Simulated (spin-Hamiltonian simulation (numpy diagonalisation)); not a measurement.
# A muon and three ³¹P nuclei

Without an applied field, a muon's spin precesses in the fields of nearby nuclear moments. The curve is computed for a muon at rest with two ³¹P nuclei at 1.71 Å, 125° apart, and a third at 2.61 Å, averaged over a powder.

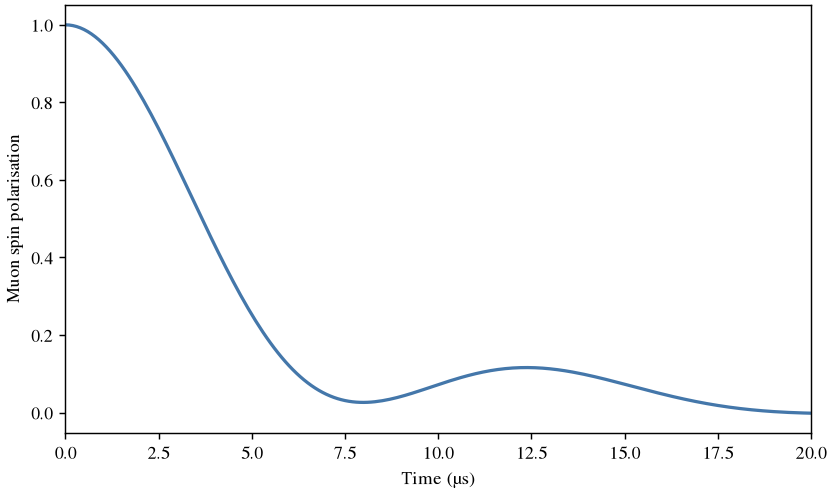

The polarisation first falls to 0.03 at 8.0 µs. Several frequencies overlap in the signal; the strongest parts are near 0.07 and 0.07 MHz. They scale with the dipolar frequency (μ₀/4π) h γ_μ γ_n / r³, 0.031 MHz for the nearest ³¹P nuclei, and so with 1/r³: the signal measures the distance to them. The whole curve is multiplied by a slow Gaussian damping (0.13 µs⁻¹) that stands for all other nuclei, so it tends to zero at long times.
